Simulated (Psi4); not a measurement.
# CH2Br2 (dibromomethane) at MP2/def2-SVPD

What is the vertical ionisation energy of CH2Br2 (dibromomethane) at MP2/def2-SVPD? 

The calculation is run with Psi4 1.11.

### 1 The structure to begin with

The species is CH2Br2 (5 atoms), meant as a singlet with charge 0. SMILES: `BrCBr`. Geometry: relaxed at PBE0-D4/def2-TZVP.

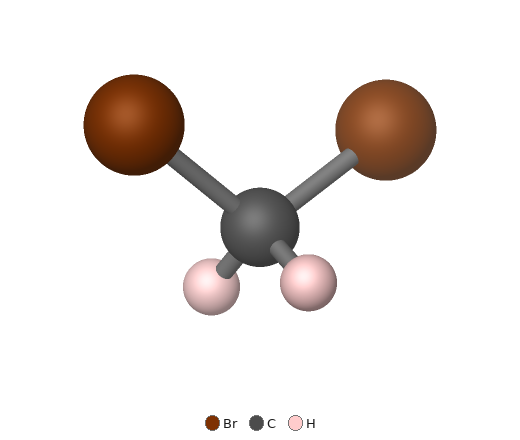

The structure, seen from a chosen angle (bromine brown, carbon dark grey, hydrogen pink).

### 2 The energy at MP2/def2-SVPD

Contents of calc.inp:

```
memory 2.2 GB

molecule system {
  0 1
  Br    -0.582370    -0.873340     1.500320
  C     -0.105050     0.124070    -0.071970
  Br     1.613500    -0.344140    -0.794330
  H     -0.075830     1.173320     0.198040
  H     -0.850250    -0.079900    -0.832070
  symmetry c1
}

set basis def2-SVPD
set puream true
set e_convergence 1e-09
set d_convergence 1e-08
set scf_type pk
set num_frozen_docc 19
set mp2_type conv

e_tot, wfn = energy("mp2", return_wfn=True)
```

Started as:

```console
$ psi4 -n 1 calc.inp calc.out
```

calc.out:

```text
Psi4 1.11 release

   => Loading Basis Set <=

    Name: DEF2-SVPD
    Role: ORBITAL
    Keyword: BASIS

         ---------------------------------------------------------
                                   SCF
                              RHF Reference
                        1 Threads,   2098 MiB Core
         ---------------------------------------------------------

  ==> Geometry <==

    Molecular point group: c1
    Full point group: C1

    Geometry (in Angstrom), charge = 0, multiplicity = 1:

       Center              X                  Y                   Z               Mass
    ------------   -----------------  -----------------  -----------------  -----------------
         BR          -1.043121047283    -0.329322446146     1.184857722876    78.918337600000
         C           -0.565801047283     0.668087553854    -0.387432277124    12.000000000000
         BR           1.152748952717     0.199877553854    -1.109792277124    78.918337600000
         H           -0.536581047283     1.717337553854    -0.117422277124     1.007825032230
         H           -1.311001047283     0.464117553854    -1.147532277124     1.007825032230

  Running in c1 symmetry.

  Rotational constants: A =      0.89149  B =      0.04104  C =      0.03954 [cm^-1]
  Rotational constants: A =  26726.26291  B =   1230.48877  C =   1185.31514 [MHz]
  Nuclear repulsion =  353.005280586444883

  Charge       = 0
  Multiplicity = 1
  Electrons    = 78
  Nalpha       = 39
  Nbeta        = 39

  ==> Algorithm <==

  SCF Algorithm Type is PK.
  DIIS enabled.
  MOM disabled.
  Fractional occupation disabled.
  Guess Type is SAD.
  Energy threshold   = 1.00e-09
  Density threshold  = 1.00e-08
  Integral threshold = 1.00e-12

  ==> Primary Basis <==

  Basis Set: DEF2-SVPD
    Blend: DEF2-SVPD
    Number of shells: 46
    Number of basis functions: 118
    Number of Cartesian functions: 128
    Spherical Harmonics?: true
    Max angular momentum: 2

  ==> Integral Setup <==

  Using in-core PK algorithm.
   Calculation information:
      Number of atoms:                   5
      Number of AO shells:              46
      Number of primitives:             92
      Number of atomic orbitals:       128
      Number of basis functions:       118

      Integral cutoff                 1.00e-12
      Number of threads:                 1

  Performing in-core PK
  Using 49301462 doubles for integral storage.
  We computed 527542 shell quartets total.
  Whereas there are 584821 unique shell quartets.

  ==> DiskJK: Disk-Based J/K Matrices <==

    J tasked:                  Yes
    K tasked:                  Yes
    wK tasked:                  No
    Memory [MiB]:             1573
    Schwarz Cutoff:          1E-12

  Minimum eigenvalue in the overlap matrix is 4.9596867455E-04.
  Reciprocal condition number of the overlap matrix is 6.4324360086E-05.
    Using symmetric orthogonalization.

  ==> Pre-Iterations <==

  SCF Guess: Superposition of Atomic Densities via on-the-fly atomic UHF (no occupation information).

   -------------------------
    Irrep   Nso     Nmo
   -------------------------
     A        118     118
   -------------------------
    Total     118     118
   -------------------------

  ==> Iterations <==

                        Total Energy        Delta E     RMS |[F,P]|

   @RHF iter SAD: -5179.59210220408386   -5.17959e+03   0.00000e+00
   @RHF iter   1: -5182.82220764365593   -3.23011e+00   1.27159e-02 DIIS/ADIIS
   @RHF iter   2: -5183.09586472676619   -2.73657e-01   6.79653e-03 DIIS/ADIIS
   @RHF iter   3: -5183.19805438213825   -1.02190e-01   4.58061e-04 DIIS/ADIIS
   @RHF iter   4: -5183.19967309237018   -1.61871e-03   1.70163e-04 DIIS/ADIIS
   @RHF iter   5: -5183.19998114313603   -3.08051e-04   2.91499e-05 DIIS
   @RHF iter   6: -5183.20000209960017   -2.09565e-05   8.08000e-06 DIIS
   @RHF iter   7: -5183.20000356990840   -1.47031e-06   2.66461e-06 DIIS
   @RHF iter   8: -5183.20000372144568   -1.51537e-07   5.68512e-07 DIIS
   @RHF iter   9: -5183.20000372787308   -6.42740e-09   8.72477e-08 DIIS
   @RHF iter  10: -5183.20000372805589   -1.82808e-10   2.26920e-08 DIIS
   @RHF iter  11: -5183.20000372806498   -9.09495e-12   6.72938e-09 DIIS
  Energy and wave function converged.

  ==> Post-Iterations <==

    Orbital Energies [Eh]
    ---------------------

    Doubly Occupied:

       1A   -489.991886     2A   -489.991869     3A    -65.159181
       4A    -65.159171     5A    -58.531386     6A    -58.531373
       7A    -58.529707     8A    -58.529699     9A    -58.529666
      10A    -58.529657    11A    -11.362621    12A     -9.850136
      13A     -9.850126    14A     -7.466942    15A     -7.466932
      16A     -7.457671    17A     -7.457661    18A     -7.457481
      19A     -7.457472    20A     -3.209756    21A     -3.209737
      22A     -3.205558    23A     -3.205544    24A     -3.205363
      25A     -3.205353    26A     -3.195080    27A     -3.195080
      28A     -3.195071    29A     -3.195071    30A     -1.119264
      31A     -1.016442    32A     -0.872746    33A     -0.667443
      34A     -0.581791    35A     -0.544889    36A     -0.433306
      37A     -0.431347    38A     -0.416744    39A     -0.408070

    Virtual:

      40A      0.063983    41A      0.077562    42A      0.096360
      43A      0.104386    44A      0.119034    45A      0.124925
      46A      0.139155    47A      0.151581    48A      0.165774
      49A      0.198254    50A      0.203480    51A      0.218360
      52A      0.223881    53A      0.251895    54A      0.256769
      55A      0.297350    56A      0.301559    57A      0.301830
      58A      0.322069    59A      0.347747    60A      0.360593
      61A      0.396918    62A      0.415852    63A      0.423019
      64A      0.424121    65A      0.440237    66A      0.451515
      67A      0.469912    68A      0.474301    69A      0.504026
      70A      0.524935    71A      0.540997    72A      0.551021
      73A      0.557471    74A      0.762340    75A      0.796496
      76A      0.854695    77A      0.861582    78A      0.904083
      79A      0.916344    80A      0.930340    81A      0.937045
      82A      0.938364    83A      0.992752    84A      1.018714
      85A      1.038459    86A      1.046909    87A      1.065337
      88A      1.072094    89A      1.162191    90A      1.183275
      91A      1.186488    92A      1.192831    93A      1.239640
      94A      1.292443    95A      1.396253    96A      1.405219
      97A      1.497416    98A      1.803684    99A      1.842607
     100A      1.993703   101A      2.237080   102A      2.297159
     103A      2.313162   104A      2.449311   105A      2.531553
     106A      2.693152   107A      3.181795   108A      3.339366
     109A      4.029785   110A      4.034547   111A      4.037596
     112A      4.039352   113A      4.075466   114A      4.130641
     115A      4.182677   116A      4.215278   117A      4.334361
     118A      4.378603

    Final Occupation by Irrep:
              A
    DOCC [    39 ]
    NA   [    39 ]
    NB   [    39 ]

  @RHF Final Energy: -5183.20000372806498

   => Energetics <=

    Nuclear Repulsion Energy =            353.0052805864448828
    One-Electron Energy =               -7920.7619815564430610
    Two-Electron Energy =                2384.5566972419333069
    Total Energy =                      -5183.2000037280649849

Computation Completed

Properties will be evaluated at   0.000000,   0.000000,   0.000000 [a0]

Properties computed using the SCF density matrix

 Multipole Moments:

 ------------------------------------------------------------------------------------
     Multipole            Electronic (a.u.)      Nuclear  (a.u.)        Total (a.u.)
 ------------------------------------------------------------------------------------

 L = 1.  Multiply by 2.5417464519 to convert [e a0] to [Debye]
 Dipole X            :          2.2728356           -2.6558432           -0.3830076
 Dipole Y            :         -2.6834951            3.1358289            0.4523338
 Dipole Z            :          1.5560370           -1.8184034           -0.2623663
 Magnitude           :                                                    0.6481796

 ------------------------------------------------------------------------------------

	total time  =          3 seconds =       0.05 minutes
 MINTS: Wrapper to libmints.

   Calculation information:
      Number of threads:                 1
      Number of atoms:                   5
      Number of AO shells:              46
      Number of SO shells:              46
      Number of primitives:             92
      Number of atomic orbitals:       128
      Number of basis functions:       118

      Number of irreps:                  1
      Integral cutoff                 1.00e-12
      Number of functions per irrep: [ 118 ]

 OEINTS: Overlap, kinetic, potential, dipole, and quadrupole integrals
         stored in file 35.

      Computing two-electron integrals...done
      Computed 21248922 non-zero two-electron integrals.
        Stored in file 33.

  Module OCC Options:
  ----------------------------------------------------------------------------
  ACTIVE                        => (empty)
  BASIS_RELATIVISTIC            => (empty)
  BENCH                         => (empty)
  CACHELEVEL                    => (empty)
  CCL_ENERGY                    => (empty)
  CC_MAXITER                    => (empty)
  CC_TYPE                       => (empty)
  CEPA_OS_SCALE                 => (empty)
  CEPA_SOS_SCALE                => (empty)
  CEPA_SS_SCALE                 => (empty)
  CEPA_TYPE                     => (empty)
  CI_TYPE                       => (empty)
  CUBEPROP_BASIS_FUNCTIONS      => (empty)
  CUBEPROP_FILEPATH             => (empty)
  CUBEPROP_ISOCONTOUR_THRESHOLD => (empty)
  CUBEPROP_ORBITALS             => (empty)
  CUBEPROP_TASKS                => (empty)
  CUBIC_BASIS_TOLERANCE         => (empty)
  CUBIC_BLOCK_MAX_POINTS        => (empty)
  CUBIC_GRID_OVERAGE            => (empty)
  CUBIC_GRID_SPACING            => (empty)
  CUTOFF                        => (empty)
  DDX                           => (empty)
  DEBUG                         => (empty)
  DERTYPE                       => (empty)
  DF_BASIS_CC                   => (empty)
  DIE_IF_NOT_CONVERGED          => (empty)
  DIIS_MAX_VECS                 => (empty)
  DIIS_MIN_VECS                 => (empty)
  DKH_ORDER                     => (empty)
  DOCC                          => (empty)
  DO_DIIS                       => (empty)
  DO_LEVEL_SHIFT                => (empty)
  DO_SCS                        => (empty)
  DO_SOS                        => (empty)
  E3_SCALE                      => (empty)
  EA_POLES                      => (empty)
  EKT_EA                        => (empty)
  EKT_IP                        => (empty)
  EP_EA_POLES                   => (empty)
  EP_IP_POLES                   => (empty)
  EP_MAXITER                    => (empty)
  EXTERNAL_POTENTIAL_SYMMETRY   => (empty)
  E_CONVERGENCE                 => 1e-09           !
  FREEZE_CORE                   => (empty)
  FREEZE_CORE_POLICY            => (empty)
  FROZEN_DOCC                   => (empty)
  FROZEN_UOCC                   => (empty)
  INTEGRAL_PACKAGE              => (empty)
  IP_POLES                      => (empty)
  LEVEL_SHIFT                   => (empty)
  LITERAL_CFOUR                 => (empty)
  LS_THC_BASIS_TOLERANCE        => (empty)
  LS_THC_DF                     => (empty)
  LS_THC_PRUNING_SCHEME         => (empty)
  LS_THC_RADIAL_POINTS          => (empty)
  LS_THC_SPHERICAL_POINTS       => (empty)
  LS_THC_S_EPSILON              => (empty)
  LS_THC_WEIGHTS_TOLERANCE      => (empty)
  MAT_NUM_COLUMN_PRINT          => (empty)
  MAX_MOGRAD_CONVERGENCE        => (empty)
  MAX_RADIAL_MOMENT             => (empty)
  MBIS_D_CONVERGENCE            => (empty)
  MBIS_MAXITER                  => (empty)
  MBIS_PRUNING_SCHEME           => (empty)
  MBIS_RADIAL_POINTS            => (empty)
  MBIS_SPHERICAL_POINTS         => (empty)
  MOGRAD_DAMPING                => (empty)
  MOLDEN_WITH_VIRTUAL           => (empty)
  MO_MAXITER                    => (empty)
  MO_READ                       => (empty)
  MO_STEP_MAX                   => (empty)
  MO_WRITE                      => (empty)
  MP2_OS_SCALE                  => (empty)
  MP2_SOS_SCALE                 => (empty)
  MP2_SOS_SCALE2                => (empty)
  MP2_SS_SCALE                  => (empty)
  MP2_TYPE                      => CONV            !
  MP_TYPE                       => (empty)
  NAT_ORBS                      => (empty)
  NUM_FROZEN_DOCC               => 19              !
  NUM_FROZEN_UOCC               => (empty)
  NUM_GPUS                      => (empty)
  OCC_ORBS_PRINT                => (empty)
  OEPROP                        => (empty)
  OPT_METHOD                    => (empty)
  ORBITAL_OPTIMIZER_PACKAGE     => (empty)
  ORB_OPT                       => FALSE           !
  ORB_RESP_SOLVER               => (empty)
  ORTH_TYPE                     => (empty)
  OS_SCALE                      => (empty)
  PARENT_SYMMETRY               => (empty)
  PCG_BETA_TYPE                 => (empty)
  PCG_CONVERGENCE               => (empty)
  PCG_MAXITER                   => (empty)
  PCM                           => (empty)
  PE                            => (empty)
  PRINT                         => (empty)
  PRINT_NOONS                   => (empty)
  PROPERTIES                    => (empty)
  PROPERTIES_ORIGIN             => (empty)
  PUREAM                        => TRUE            !
  QC_MODULE                     => (empty)
  RAS1                          => (empty)
  RAS2                          => (empty)
  RAS3                          => (empty)
  RAS4                          => (empty)
  RELATIVISTIC                  => (empty)
  RELAXED                       => (empty)
  REMP_A                        => (empty)
  RESTRICTED_DOCC               => (empty)
  RESTRICTED_UOCC               => (empty)
  RMS_MOGRAD_CONVERGENCE        => (empty)
  R_CONVERGENCE                 => (empty)
  SCF_TYPE                      => PK              !
  SCREENING                     => (empty)
  SCS_TYPE                      => (empty)
  SOCC                          => (empty)
  SOS_TYPE                      => (empty)
  SPIN_SCALE_TYPE               => NONE            !
  SS_SCALE                      => (empty)
  SYMMETRIZE                    => (empty)
  TPDM_ABCD_TYPE                => (empty)
  WFN                           => (empty)
  WFN_TYPE                      => OMP2            !
  WRITER_FILE_LABEL             => (empty)
  ZORA_BASIS_TOLERANCE          => (empty)
  ZORA_NR_DEBUG                 => (empty)
  ZORA_PRUNING_SCHEME           => (empty)
  ZORA_RADIAL_POINTS            => (empty)
  ZORA_SPHERICAL_POINTS         => (empty)

 ==============================================================================
 ==============================================================================
 ==============================================================================

                             MP2

 ==============================================================================
 ==============================================================================
 ==============================================================================

	MO spaces per irreps...

	IRREP   FC    OCC   VIR  FV
	==============================
	   A    19    20    79    0
	==============================

	Memory is   2200 MB
	Cost of iabc is    144 MB
	Cost of abcd is    296 MB
	Switching to the incore algorithm for iabc..
	Switching to the incore algorithm for abcd..

	Computing MP2 energy using SCF MOs (Canonical MP2)...
	==============================================================================
	Nuclear Repulsion Energy (a.u.)    :   353.00528058644488
	SCF Energy (a.u.)                  : -5183.20000372806498
	REF Energy (a.u.)                  : -5183.20000372806498
	Alpha-Alpha Contribution (a.u.)    :    -0.09447362524241
	Alpha-Beta Contribution (a.u.)     :    -0.43860919025584
	Beta-Beta Contribution (a.u.)      :    -0.09447362524241
	Scaled_SS Correlation Energy (a.u.):    -0.06298241682827
	Scaled_OS Correlation Energy (a.u.):    -0.52633102830701
	SCS-MP2 Total Energy (a.u.)        : -5183.78931717320029
	SOS-MP2 Total Energy (a.u.)        : -5183.77019567539719
	SCSN-MP2 Total Energy (a.u.)       : -5183.53255088891819
	SCS-MP2-VDW Total Energy (a.u.)    : -5183.85589711683497
	SOS-PI-MP2 Total Energy (a.u.)     : -5183.81405659442316
	MP2 Correlation Energy (a.u.)      :    -0.62755644074066
	MP2 Total Energy (a.u.)            : -5183.82756016880558
	==============================================================================

	total time  =          2 seconds =       0.03 minutes

    Psi4 run time: 0:00:07.44
```

Run time: 8.4 s. Hardware: 1 thread of Intel Xeon 6975P-C (Granite Rapids), shared host; peak memory 1 GiB.

(Part 1 of 2 ends here.)
